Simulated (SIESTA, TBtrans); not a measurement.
# Green-function transport: 5 layers of MgO(001) between Fe (100) leads (relaxed at zero bias, lead layers held)

A study of how the conductance of 5 layers of MgO(001) between Fe (100) leads (relaxed at zero bias, lead layers held) changes with the level of theory. The current runs along the third cell vector; the first and last atoms are layers of the leads.

Program: SIESTA 5.4.2 and TBtrans 5.4.2. Level of theory: PBE, numerical atomic orbitals (DZP), PseudoDojo norm-conserving files converted to PSML; other levels are named step by step, in the first sound run; inputs show where later runs differ. Results are calculated unless marked as measured.

### Step 1. Starting point

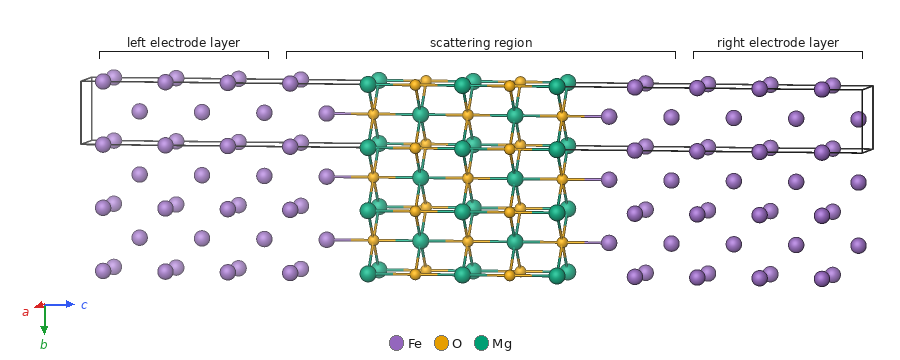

Start, viewed from the side, with the c axis across the page; iron purple, oxygen orange, magnesium teal. 1×3×1 cells are drawn. Some periodic images of atoms are drawn too.

The cell holds 27 atoms: 17 Fe, 5 O and 5 Mg. Cell: a = 2.866 Å, b = 2.866 Å, c = 35.908 Å, α = 90.0°, β = 90.0°, γ = 90.0°. Regions: left electrode layer, 6 atoms (6 Fe); scattering region, 15 atoms (5 Fe, 5 O and 5 Mg); right electrode layer, 6 atoms (6 Fe). The structure's axis is c.

### Step 2. Relaxation with the leads held

Contact distances set the coupling to the leads, so they are relaxed before any transport step; the lead layers are held so that they stay copies of the electrode cell.

RELAX.fdf

```
SystemLabel RELAX
NumberOfAtoms 27
NumberOfSpecies 3
%block ChemicalSpeciesLabel
  1 26 Fe
  2 8 O
  3 12 Mg
%endblock ChemicalSpeciesLabel
LatticeConstant 1.0 Ang
%block LatticeVectors
  2.866000 0.000000 0.000000
  0.000000 2.866000 0.000000
  0.000000 0.000000 35.908000
%endblock LatticeVectors
AtomicCoordinatesFormat Ang
%block AtomicCoordinatesAndAtomicSpecies
  0.000000 0.000000 0.716500 1
  1.433000 1.433000 2.149500 1
  0.000000 0.000000 3.582500 1
  1.433000 1.433000 5.015500 1
  0.000000 0.000000 6.448500 1
  1.433000 1.433000 7.881500 1
  0.000000 0.000000 9.314500 1
  1.433000 1.433000 10.747500 1
  1.433000 1.433000 12.897500 2
  0.000000 0.000000 12.897500 3
  0.000000 0.000000 15.067500 2
  1.433000 1.433000 15.067500 3
  1.433000 1.433000 17.237500 2
  0.000000 0.000000 17.237500 3
  0.000000 0.000000 19.407500 2
  1.433000 1.433000 19.407500 3
  1.433000 1.433000 21.577500 2
  0.000000 0.000000 21.577500 3
  1.433000 1.433000 23.727500 1
  0.000000 0.000000 25.160500 1
  1.433000 1.433000 26.593500 1
  0.000000 0.000000 28.026500 1
  1.433000 1.433000 29.459500 1
  0.000000 0.000000 30.892500 1
  1.433000 1.433000 32.325500 1
  0.000000 0.000000 33.758500 1
  1.433000 1.433000 35.191500 1
%endblock AtomicCoordinatesAndAtomicSpecies
%block DM.InitSpin
  1 2.60
  2 2.60
  3 2.60
  4 2.60
  5 2.60
  6 2.60
  7 2.60
  8 2.60
  19 2.60
  20 2.60
  21 2.60
  22 2.60
  23 2.60
  24 2.60
  25 2.60
  26 2.60
  27 2.60
%endblock DM.InitSpin
XC.Functional GGA
XC.Authors PBE
PAO.BasisSize DZP
PAO.EnergyShift 0.01 Ry
PAO.SplitNorm 0.15
Mesh.Cutoff 200 Ry
ElectronicTemperature 1200 K
Spin polarized
MaxSCFIterations 100
SCF.MustConverge false
SCF.DM.Tolerance 0.001
SCF.H.Tolerance 0.01 eV
SCF.Mixer.Method Pulay
SCF.Mixer.Weight 0.1
SCF.Mixer.History 8
WriteMullikenPop 1
%block kgrid.MonkhorstPack
  4 0 0 0.0
  0 4 0 0.0
  0 0 1 0.0
%endblock kgrid.MonkhorstPack
Diag.ParallelOverK true
MD.TypeOfRun Broyden
MD.Steps 14
MD.MaxForceTol 0.1 eV/Ang
MD.MaxDispl 0.15 Ang
Geometry.Must.Converge false
WriteForces true
WriteMDXmol true
%block Geometry.Constraints
  atom [1 -- 6]
  atom [22 -- 27]
%endblock Geometry.Constraints
```

Run with:

```console
OMP_NUM_THREADS=1 mpirun -n 4 siesta RELAX.fdf > relax.out
```

The program printed:

```text
[set-up: chosen lines alone; mixer, timer, moment and ruler lines and repeats of a warning are left out throughout]
                           *  WELCOME TO SIESTA  *
reinit: Reading from file RELAX.fdf
reinit: System Label: RELAX
Semicore shell(s) with  8 electrons included in the valence for Fe
Semicore shell(s) with  8 electrons included in the valence for Mg
%block PAO.Basis                 # Define Basis set
# WARNING: This information might be incomplete!
Fe                    5                    # Species label, number of l-shells
 n=3   0   1                         # n, l, Nzeta
   2.379
   1.000
 n=4   0   2                         # n, l, Nzeta
   6.575      4.796
   1.000      1.000
 n=3   1   1                         # n, l, Nzeta
   2.635
   1.000
 n=4   1   1                         # n, l, Nzeta
   6.575
   1.000
 n=3   2   2                         # n, l, Nzeta
   4.098      2.575
   1.000      1.000
O                     2                    # Species label, number of l-shells
 n=2   0   2                         # n, l, Nzeta
   3.532      2.299
   1.000      1.000
 n=2   1   2 P   1                   # n, l, Nzeta, Polarization, NzetaPol
   4.300      2.782
   1.000      1.000
Mg                    4                    # Species label, number of l-shells
 n=2   0   1                         # n, l, Nzeta
   2.332
   1.000
 n=3   0   2                         # n, l, Nzeta
   7.124      5.248
   1.000      1.000
 n=2   1   1                         # n, l, Nzeta
   2.593
   1.000
 n=3   1   1                         # n, l, Nzeta
   7.124
   1.000
%endblock PAO.Basis
siesta: System type = bulk
initatomlists: Number of atoms, orbitals, and projectors:     27   433   411
redata: Spin configuration                          = collinear
redata: Mesh Cutoff                                 =   200.0000 Ry
redata: Max. number of SCF Iter                     =      100
Total number of electrons:   352.000000
siesta: k-grid: Number of k-points = 11
  [ 1 -- 6 ]
  [ 22 -- 27 ]
                        Begin Broyden opt. move =      0
Attempting to read DM from file... Failed...
InitMesh: MESH = 30 x 30 x 320 = 288000
InitMesh: Mesh cutoff (required, used) =   200.000   219.492 Ry
[...]
iscf     Eharris(eV)        E_KS(eV)     FreeEng(eV)     dDmax    Ef(eV) dHmax(eV)
   scf:    1   -68021.618512   -68232.639459   -68233.405235  0.608614 -2.172635 28.320130
   scf:    2   -61513.530142   -66057.041460   -66057.926056  0.590089 -2.593891476.510676
   scf:    3   -68809.826359   -67727.096727   -67727.767683  0.278720 -2.998104224.876120
   scf:    4   -67717.458100   -67722.366145   -67723.042092  0.006043 -3.005763227.796546
   scf:    5   -67341.869761   -68133.007546   -68133.667331  0.595057 -3.871735112.058046
   scf:    6   -68137.670351   -68153.561520   -68154.225248  0.038423 -3.885835 86.867985
   scf:    7   -68283.567782   -68229.680798   -68230.365293  0.096711 -3.901681 58.387444
   scf:    8   -68221.916108   -68278.548982   -68279.315035  0.282191 -4.105508 30.362380
   scf:    9   -68112.210962   -68232.784324   -68233.503838  0.250299 -4.303210 61.556718
   scf:   10   -68299.696487   -68270.953456   -68271.682305  0.105630 -4.318980 38.272748
   scf:   11   -68201.147125   -68282.729573   -68283.397162  0.250114 -4.218100 33.620343
   scf:   12   -68299.189510   -68292.019788   -68292.709907  0.043341 -4.194154 24.436349
[... 225 or more further cycles, with the geometry moves between them ...]
   scf:   10   -68301.584149   -68301.526390   -68302.199443  0.001155 -4.303524  3.127561
   scf:   11   -68301.541683   -68301.607660   -68302.278728  0.010327 -4.287232  1.126524
   scf:   12   -68301.618194   -68301.614831   -68302.286629  0.002955 -4.285422  0.601034
   scf:   13   -68301.618829   -68301.617201   -68302.289200  0.000399 -4.284588  0.450819
   scf:   14   -68301.616691   -68301.617478   -68302.289755  0.000840 -4.283628  0.406066
   scf:   15   -68301.617412   -68301.618478   -68302.291390  0.001891 -4.281372  0.079775
   scf:   16   -68301.617239   -68301.618314   -68302.291030  0.000697 -4.282094  0.198580
   scf:   17   -68301.618781   -68301.618765   -68302.291493  0.000449 -4.281646  0.036319
   scf:   18   -68301.618677   -68301.618739   -68302.291497  0.000114 -4.281548  0.035571
   scf:   19   -68301.618572   -68301.618668   -68302.291492  0.000160 -4.281327  0.047264
   scf:   20   -68301.618720   -68301.618703   -68302.291513  0.000074 -4.281283  0.018984
   scf:   21   -68301.618620   -68301.618665   -68302.291517  0.000077 -4.281079  0.007813
SCF Convergence by DM+H criterion
max |DM_out - DM_in|         :     0.0000767536
max |H_out - H_in|      (eV) :     0.0078127397
SCF cycle converged after 21 iterations
[...]
siesta: E_KS(eV) =           -68301.6187
[...]
Max    0.096738    constrained
[...]
outcoor: Relaxed atomic coordinates (Ang):
[...]
siesta: Final energy (eV):
siesta:  Band Struct. =  -12566.321030
siesta:       Kinetic =   32840.557255
siesta:       Hartree =   51824.184881
siesta:         Edftu =       0.000000
siesta:       Eso     =       0.000000
siesta:    Ext. field =       0.000000
siesta:         Exch. =   -9354.955131
siesta:         Corr. =    -540.499155
siesta:     Bulk bias =       0.000000
siesta:   Exch.-corr. =   -9895.454286
siesta:  Ion-electron = -138731.623342
siesta:       Ion-ion =   -4339.283172
siesta:       Ekinion =       0.000000
siesta: D3 dispersion =       0.000000
siesta:         Total =  -68301.618665
siesta:         Fermi =      -4.281079
siesta: Atomic forces (eV/Ang):
siesta:      1    0.000000   -0.000000    0.003549
siesta:      2    0.000000    0.000000    0.028309
siesta:      3   -0.000000   -0.000000   -0.024392
siesta:      4    0.000000    0.000000    0.010611
siesta:      5    0.000000    0.000000   -0.164887
siesta:      6    0.000000    0.000000   -0.243535
siesta:      7   -0.000000   -0.000001    0.012937
siesta:      8   -0.000001    0.000000   -0.009801
siesta:      9    0.000000    0.000000    0.002636
siesta:     10   -0.000000   -0.000000   -0.051826
siesta:     11    0.000000   -0.000000   -0.017452
siesta:     12    0.000000    0.000001   -0.019056
siesta:     13   -0.000000   -0.000000    0.021399
siesta:     14    0.000000    0.000000    0.013687
siesta:     15   -0.000000   -0.000000    0.051815
siesta:     16    0.000000   -0.000000    0.021293
siesta:     17    0.000001    0.000000    0.053495
siesta:     18   -0.000001   -0.000001   -0.013103
siesta:     19   -0.000000    0.000001    0.034210
siesta:     20   -0.000000    0.000000    0.096738
siesta:     21    0.000001   -0.000000    0.047266
siesta:     22   -0.000000    0.000000    0.325842
siesta:     23   -0.000000   -0.000000   -0.040666
siesta:     24   -0.000000    0.000000    0.009348
siesta:     25   -0.000000   -0.000000   -0.004450
siesta:     26    0.000000    0.000000    0.008287
siesta:     27   -0.000000   -0.000000   -0.021482
siesta: ----------------------------------------
siesta:    Tot    0.000001    0.000001    0.130771
[...]
WARNING: BASIS_ENTHALPY and BASIS_HARRIS_ENTHALPY files are deprecated. They will be removed in future releases.
[...]
Mulliken Atomic Populations:
Atom #   charge [q] valence [e]      Sz [e]  Species
     1     0.000263   15.999737    2.313754  Fe
     2    -0.000953   16.000953    2.303280  Fe
     3    -0.000113   16.000113    2.310798  Fe
     4     0.000280   15.999720    2.294107  Fe
     5    -0.006119   16.006119    2.313233  Fe
     6     0.028417   15.971583    2.449086  Fe
     7    -0.105104   16.105104    2.412440  Fe
     8     0.147186   15.852814    2.976794  Fe
     9    -0.910420    6.910420    0.031464  O
    10     0.864883    9.135117   -0.060866  Mg
    11    -1.004512    7.004512    0.001663  O
    12     0.996073    9.003927    0.005332  Mg
    13    -1.008242    7.008242    0.000224  O
    14     1.001225    8.998775    0.000300  Mg
    15    -1.002540    7.002540    0.001710  O
    16     0.995524    9.004476    0.005439  Mg
    17    -0.907841    6.907841    0.032368  O
    18     0.848362    9.151638   -0.061476  Mg
    19     0.140251   15.859749    2.962205  Fe
    20    -0.096026   16.096026    2.414510  Fe
    21     0.028314   15.971686    2.438097  Fe
    22    -0.011615   16.011615    2.288198  Fe
    23     0.003149   15.996851    2.295551  Fe
    24     0.000091   15.999909    2.310478  Fe
    25    -0.000407   16.000407    2.305248  Fe
    26    -0.000172   16.000172    2.314444  Fe
    27     0.000044   15.999956    2.302309  Fe
-------------------------------------------
 Total     0.000000               40.960690
[...]
Job completed
Job completed
```

It took 18 min on 4 MPI ranks of Arm Neoverse V2, shared host; peak memory 1.1 GiB.

Relaxation path:

| step | energy less that of the first step (eV) |
| --- | --- |
| 1 | 0.0000 |
| 2 | -0.0630 |
| 3 | -0.1071 |
| 4 | -0.1145 |
| 5 | -0.1281 |
| 6 | -0.1299 |
| 7 | -0.1376 |
| 8 | -0.1390 |
| 9 | -0.1281 |
| 10 | -0.1421 |
| 11 | -0.1461 |

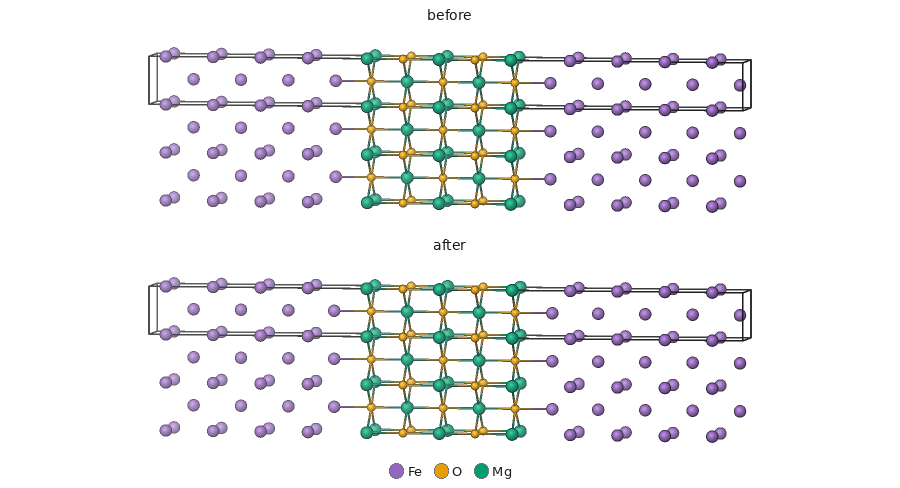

Before and after, at one scale.

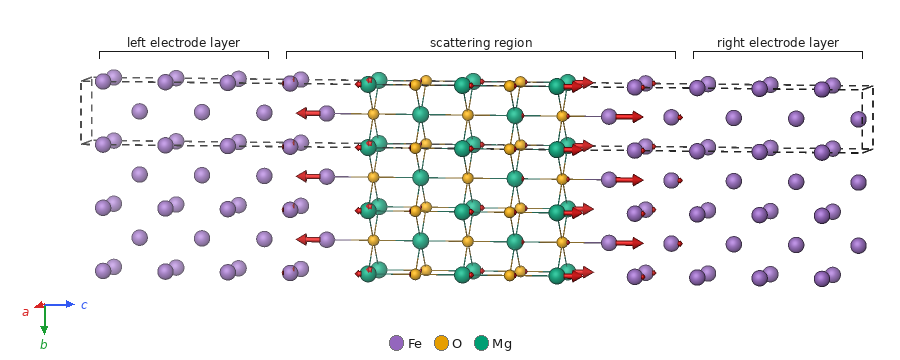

Displacements in the relaxation, exaggerated; the longest in the cell stands for 0.11 Å. 1×3×1 cells are drawn. Some periodic images of atoms are drawn too.

The atoms that moved most (Å):

| atom | dx | dy | dz | length |
| --- | --- | --- | --- | --- |
| Fe19 | 0.000 | 0.000 | 0.112 | 0.112 |
| Fe8 | 0.000 | 0.000 | -0.098 | 0.098 |
| Mg18 | 0.000 | 0.000 | 0.078 | 0.078 |
| Mg10 | 0.000 | 0.000 | -0.026 | 0.026 |
| Mg14 | 0.000 | 0.000 | 0.019 | 0.019 |
| Fe21 | 0.000 | 0.000 | 0.019 | 0.019 |
| Fe20 | 0.000 | 0.000 | 0.016 | 0.016 |
| O17 | 0.000 | 0.000 | 0.013 | 0.013 |

Final coordinates:

```xyz
27
Lattice="2.8660 0.0000 0.0000 0.0000 2.8660 0.0000 0.0000 0.0000 35.9080" Properties=species:S:1:pos:R:3 pbc="T T T"
Fe    0.0000    0.0000    0.7165
Fe    1.4330    1.4330    2.1495
Fe    0.0000    0.0000    3.5825
Fe    1.4330    1.4330    5.0155
Fe    0.0000    0.0000    6.4485
Fe    1.4330    1.4330    7.8815
Fe    0.0000    0.0000    9.3070
Fe    1.4330    1.4330   10.6498
O     1.4330    1.4330   12.8962
Mg    0.0000    0.0000   12.8711
O     0.0000    0.0000   15.0602
Mg    1.4330    1.4330   15.0694
O     1.4330    1.4330   17.2403
Mg    0.0000    0.0000   17.2570
O     0.0000    0.0000   19.4181
Mg    1.4330    1.4330   19.4184
O     1.4330    1.4330   21.5904
Mg    0.0000    0.0000   21.6555
Fe    1.4330    1.4330   23.8394
Fe    0.0000    0.0000   25.1769
Fe    1.4330    1.4330   26.6128
Fe    0.0000    0.0000   28.0265
Fe    1.4330    1.4330   29.4595
Fe    0.0000    0.0000   30.8925
Fe    1.4330    1.4330   32.3255
Fe    0.0000    0.0000   33.7585
Fe    1.4330    1.4330   35.1915
```

This step gave:

- free energy: -68302.2915 eV
- Fermi energy: -4.281 eV
- orbitals: 433
- largest force component on a free atom: 0.09674 eV/Å
- geometry steps: 12

Mulliken moment by element, in μB:

```
element  atoms   mean  spread (r.m.s.)  least  largest
     Fe     17   2.41             0.21   2.29     2.98
      O      5   0.01             0.02   0.00     0.03
     Mg      5  -0.02             0.03  -0.06     0.01
```

The atoms farthest from the mean of their element:

```csv
atom,"x, y, z (Å)",Mulliken moment (μB)
Fe8,"1.43, 1.43, 10.65",2.98
Fe19,"1.43, 1.43, 23.84",2.96
Fe22,"0.00, 0.00, 28.03",2.29
Fe4,"1.43, 1.43, 5.02",2.29
Fe23,"1.43, 1.43, 29.46",2.29
Fe27,"1.43, 1.43, 35.19",2.30
Fe2,"1.43, 1.43, 2.15",2.30
Fe25,"1.43, 1.43, 32.33",2.31
```

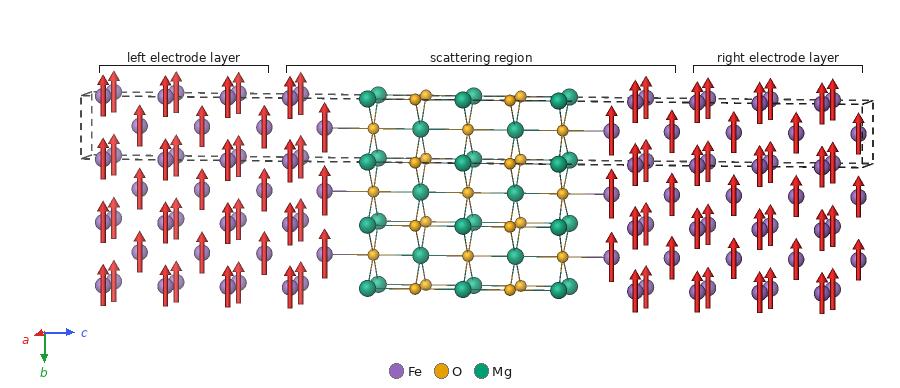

Mulliken moment as arrows, the longest 2.98 μB. Up and down stand for the sign. Arrows give size and sign along the axis of quantisation, drawn up and down the page. 1×3×1 cells are drawn. Some periodic images of atoms are drawn too.

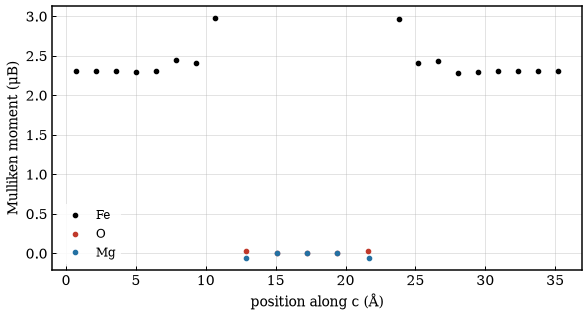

Mulliken moment along the cell.

The path lists 11 of the run's 12 geometries; the energy of the last one is missing from the table. From the first geometry to the last the energy changes by -0.146 eV.

[end of part 1 of 5]

[Logs are printed without paths, hosts, clocks, repeated set-up lines and the standing remarks that a program may print on its own settings, such as how far it seeks lower states.]

[Hosts, paths, dates, database ids (printed as entryN), source tags and the programs' standing remarks are cut or masked in the printed files.]

[The hand estimate by Mott's formula is printed only where it lies within 25 % of the full integral.]
